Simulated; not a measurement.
# C3H2O: frequency calculation

System: C3H2O (2-cyclopropen-1-one), SMILES O=c1cc1.
Method: CCSD(T)/cc-pVDZ, RHF.

The geometry was optimised with CCSD(T)/cc-pVDZ. Figures and captions count atoms from 1; the log counts them from 0 in places.

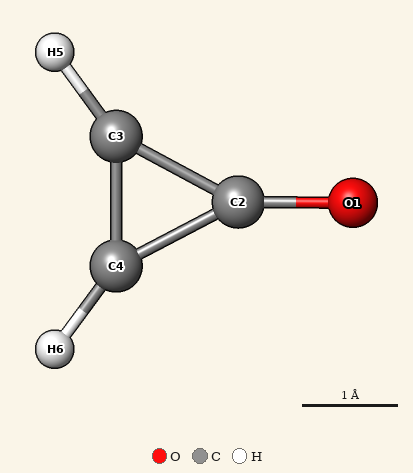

The structure (ball-and-stick view, seen on its broad side; atoms are numbered from 1 in the order of the input). Bond lengths as drawn: C–C 1.37 to 1.46 Å, C–H 1.10 Å and C–O 1.21 Å.

Input file
```yaml
crystal:
  periodic: [false, false, false]
  atoms:
    - {symbol: O, position_ang: [-0.019773, -1.895179, 0.867562]}
    - {symbol: C, position_ang: [-0.008293, -0.794869, 0.363872]}
    - {symbol: C, position_ang: [0.602757, 0.234229, -0.472770]}
    - {symbol: C, position_ang: [-0.594871, 0.521255, 0.126938]}
    - {symbol: H, position_ang: [1.382621, 0.638338, -1.130080]}
    - {symbol: H, position_ang: [-1.362430, 1.296225, 0.244498]}
basis:
  gaussian:
    orbitals: cc-pVDZ
correlation:
  method: ccsd_t
accuracy: high
scf:
  omitted_lower_state_checks: [cluster_reference]
phonons:
  temperatures:
    t_min: 298.15
    t_max: 298.15
    t_step: 1
```

Launch command:
```bash
dft run job.yaml --threads 1 --pin off --max-ram 3480MiB --events-out events.jsonl --progress --plain --runs-dir runs
```

The program's output
```
Functional definition: HF
  name "HF"
  exchange = exact_x
  correlation = 0
these checks for a lower state are left out or cut short: cluster_reference
1503 factors; integrals over basis functions are off by at most 1.8e-9 eV
mean field evaluation 1: about -5155.0544 eV, gradient 3.4e1 eV
mean field evaluation 2: about -5155.0550 eV, gradient 3.4e1 eV
mean field evaluation 4: about -5157.7131 eV, gradient 3.9e0 eV
mean field evaluation 8: about -5157.7685 eV, gradient 1.4e-1 eV
mean field -5157.76865338 eV, -189.5445019504 hartree, gradient 5.3e-8 eV, S^2 0.000000; 0 other end points of the search recorded, 0 dependent functions left out
4 core orbitals not correlated: weight in the atoms' cores, before any rotation towards them, 1.000 or more for the frozen orbitals, at most 0.000 for the correlated occupied ones
reference -5157.76865338 eV, -189.5445019504 hartree; 10, 10 occupied and 52, 52 virtual orbitals, 1503 factors
second order -15.20635639 eV of doubles, -0.00000000 eV of singles
cycle   1  -15.07321899 eV  change    1.3e-1 eV  update   1.1e-1
cycle   2  -15.53564619 eV  change   -4.6e-1 eV  update   3.8e-2
cycle   3  -15.67759839 eV  change   -1.4e-1 eV  update   2.1e-2
cycle   4  -15.67058273 eV  change    7.0e-3 eV  update   5.4e-3
cycle   5  -15.67059621 eV  change   -1.3e-5 eV  update   2.4e-3
cycle   6  -15.67163929 eV  change   -1.0e-3 eV  update   7.7e-4
cycle   7  -15.67142047 eV  change    2.2e-4 eV  update   3.1e-4
cycle   8  -15.67135391 eV  change    6.7e-5 eV  update   1.1e-4
cycle   9  -15.67138873 eV  change   -3.5e-5 eV  update   4.1e-5
cycle  10  -15.67139739 eV  change   -8.7e-6 eV  update   1.2e-5
cycle  11  -15.67139481 eV  change    2.6e-6 eV  update   5.4e-6
cycle  12  -15.67140061 eV  change   -5.8e-6 eV  update   1.8e-6
cycle  13  -15.67140104 eV  change   -4.3e-7 eV  update   5.1e-7
cycle  14  -15.67140196 eV  change   -9.2e-7 eV  update   2.0e-7
cycle  15  -15.67140210 eV  change   -1.4e-7 eV  update   6.3e-8
cycle  16  -15.67140205 eV  change    4.3e-8 eV  update   3.3e-8
cycle  17  -15.67140163 eV  change    4.2e-7 eV  update   1.6e-7
cycle  18  -15.67140160 eV  change    2.4e-8 eV  update   5.2e-8
cycle  19  -15.67140154 eV  change    6.7e-8 eV  update   1.8e-8
cycle  20  -15.67140153 eV  change    4.8e-9 eV  update   6.9e-9
cycle  21  -15.67140153 eV  change    2.7e-9 eV  update   2.4e-9
cycle  22  -15.67140153 eV  change   7.1e-10 eV  update  8.9e-10
perturbative correction -0.66943033 eV, -0.0246011110 hartree
the calculation of the forces begins
these checks for a lower state are left out or cut short: starts, cluster_reference, orbital_swaps, neighbouring_geometries, increment
1503 factors; integrals over basis functions are off by at most 1.8e-9 eV
mean field evaluation 16: about -5157.7714 eV, gradient 1.8e-1 eV
mean field -5157.77215948 eV, -189.5446307973 hartree, gradient 1.7e-8 eV, S^2 0.000000; 0 other end points of the search recorded, 0 dependent functions left out
[... from here on the field's lines of each further geometry are left out, up to the last ...]
4 core orbitals not correlated: weight in the atoms' cores, before any rotation towards them, 1.000 or more for the frozen orbitals, at most 0.000 for the correlated occupied ones
reference -5157.76923456 eV, -189.5445233084 hartree; 10, 10 occupied and 52, 52 virtual orbitals, 1503 factors
second order -15.20578240 eV of doubles, -0.00000000 eV of singles
cycle   1  -15.07281289 eV  change    1.3e-1 eV  update   1.1e-1
cycle   2  -15.53517272 eV  change   -4.6e-1 eV  update   3.8e-2
cycle   3  -15.67709592 eV  change   -1.4e-1 eV  update   2.1e-2
cycle   4  -15.67007840 eV  change    7.0e-3 eV  update   5.4e-3
cycle   5  -15.67009296 eV  change   -1.5e-5 eV  update   2.4e-3
cycle   6  -15.67113563 eV  change   -1.0e-3 eV  update   7.7e-4
cycle   7  -15.67091708 eV  change    2.2e-4 eV  update   3.1e-4
cycle   8  -15.67085024 eV  change    6.7e-5 eV  update   1.1e-4
cycle   9  -15.67088502 eV  change   -3.5e-5 eV  update   4.1e-5
cycle  10  -15.67089386 eV  change   -8.8e-6 eV  update   1.2e-5
cycle  11  -15.67089151 eV  change    2.4e-6 eV  update   5.4e-6
cycle  12  -15.67089707 eV  change   -5.6e-6 eV  update   1.8e-6
cycle  13  -15.67089775 eV  change   -6.7e-7 eV  update   5.1e-7
cycle  14  -15.67089851 eV  change   -7.6e-7 eV  update   2.0e-7
cycle  15  -15.67089866 eV  change   -1.4e-7 eV  update   7.4e-8
cycle  16  -15.67089863 eV  change    3.1e-8 eV  update   4.3e-8
cycle  17  -15.67089924 eV  change   -6.2e-7 eV  update   1.7e-7
cycle  18  -15.67089932 eV  change   -7.5e-8 eV  update   5.0e-8
cycle  19  -15.67089932 eV  change   9.4e-10 eV  update   2.0e-8
cycle  20  -15.67089932 eV  change   3.1e-11 eV  update   1.0e-8
cycle  21  -15.67089931 eV  change    1.1e-8 eV  update   5.2e-9
cycle  22  -15.67089931 eV  change   -1.9e-9 eV  update   2.4e-9
perturbative correction -0.66933667 eV, -0.0245976689 hartree
the calculation of the forces begins
these checks for a lower state are left out or cut short: starts, cluster_reference, orbital_swaps, neighbouring_geometries, increment
1503 factors; integrals over basis functions are off by at most 1.8e-9 eV
mean field -5157.76803647 eV, -189.5444792794 hartree, gradient 2.7e-8 eV, S^2 0.000000; 0 other end points of the search recorded, 0 dependent functions left out
4 core orbitals not correlated: weight in the atoms' cores, before any rotation towards them, 1.000 or more for the frozen orbitals, at most 0.000 for the correlated occupied ones
reference -5157.76803647 eV, -189.5444792794 hartree; 10, 10 occupied and 52, 52 virtual orbitals, 1503 factors
second order -15.20693563 eV of doubles, -0.00000000 eV of singles
cycle   1  -15.07362660 eV  change    1.3e-1 eV  update   1.1e-1
cycle   2  -15.53612140 eV  change   -4.6e-1 eV  update   3.8e-2
cycle   3  -15.67810230 eV  change   -1.4e-1 eV  update   2.1e-2
cycle   4  -15.67108936 eV  change    7.0e-3 eV  update   5.4e-3
cycle   5  -15.67110119 eV  change   -1.2e-5 eV  update   2.4e-3
cycle   6  -15.67214566 eV  change   -1.0e-3 eV  update   7.7e-4
cycle   7  -15.67192674 eV  change    2.2e-4 eV  update   3.1e-4
cycle   8  -15.67185961 eV  change    6.7e-5 eV  update   1.1e-4
cycle   9  -15.67189488 eV  change   -3.5e-5 eV  update   4.1e-5
cycle  10  -15.67190315 eV  change   -8.3e-6 eV  update   1.2e-5
cycle  11  -15.67190065 eV  change    2.5e-6 eV  update   5.4e-6
cycle  12  -15.67190659 eV  change   -5.9e-6 eV  update   1.9e-6
cycle  13  -15.67190709 eV  change   -5.0e-7 eV  update   5.2e-7
cycle  14  -15.67190801 eV  change   -9.2e-7 eV  update   2.0e-7
cycle  15  -15.67190809 eV  change   -7.9e-8 eV  update   7.9e-8
cycle  16  -15.67190808 eV  change    8.5e-9 eV  update   4.6e-8
cycle  17  -15.67190809 eV  change   -3.7e-9 eV  update   3.4e-8
cycle  18  -15.67190882 eV  change   -7.3e-7 eV  update   1.8e-7
cycle  19  -15.67190888 eV  change   -5.5e-8 eV  update   5.1e-8
cycle  20  -15.67190889 eV  change   -1.4e-8 eV  update   2.0e-8
cycle  21  -15.67190889 eV  change    4.2e-9 eV  update   9.8e-9
cycle  22  -15.67190888 eV  change    4.8e-9 eV  update   5.3e-9
cycle  23  -15.67190888 eV  change  -2.4e-10 eV  update   2.5e-9
cycle  24  -15.67190888 eV  change  -2.8e-10 eV  update  9.9e-10
perturbative correction -0.66952494 eV, -0.0246045877 hartree
the calculation of the forces begins
Total energy: -5174.10948524 eV, -190.1450164451 hartree
Atom 0 at    -0.019773    -1.895179     0.867562 Å, force    -0.000002    -0.000150     0.000069 eV/Å
Atom 1 at    -0.008293    -0.794869     0.363872 Å, force     0.000001     0.000073    -0.000034 eV/Å
Atom 2 at     0.602757     0.234229    -0.472770 Å, force    -0.000029     0.000083    -0.000020 eV/Å
Atom 3 at    -0.594871     0.521255     0.126938 Å, force     0.000031     0.000069    -0.000050 eV/Å
Atom 4 at     1.382621     0.638338    -1.130080 Å, force    -0.000022    -0.000033     0.000028 eV/Å
Atom 5 at    -1.362430     1.296225     0.244498 Å, force     0.000021    -0.000043     0.000007 eV/Å
Dipole moment:     0.007208     0.690734    -0.316198 e Å
Vibrations: 448.42 513.34 730.45 797.22 837.34 941.85 1039.56 1152.55 1525.73 1933.52 3198.63 3230.50 cm⁻¹, zero-point energy 1.013516 eV
Checks for a lower state left out: cluster_reference
```

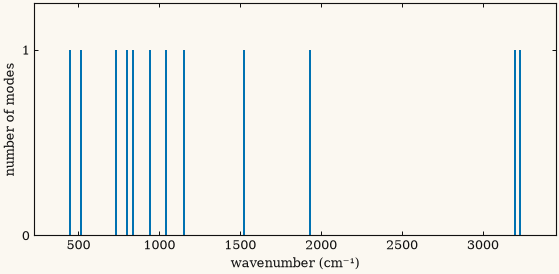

Harmonic vibrational wavenumbers from the force constants; neighbouring modes closer than 13 cm⁻¹ are counted in one stick. 12 modes from 448 to 3230 cm⁻¹, none imaginary.

Summary

```tsv
quantity	value
outcome	converged
total energy	−190.145016 hartree
SCF energy	−189.544502 hartree
MP2 energy	−190.103325 hartree
CCSD energy	−190.120415 hartree
correlation energy	−0.600514 hartree
(T) correction	−0.024601 hartree
basis functions	66
largest force	0.000 eV/Å
T1 diagnostic	0.018
SCF solution under orbital rotations	stable
zero-point energy	0.037246 hartree
wavenumbers, lowest and highest	448 and 3230 cm⁻¹
hardware	1 thread of Arm Neoverse V1, 24 GiB of memory available, shared host
wall time	6.2 min
peak memory	0.43 GiB
```
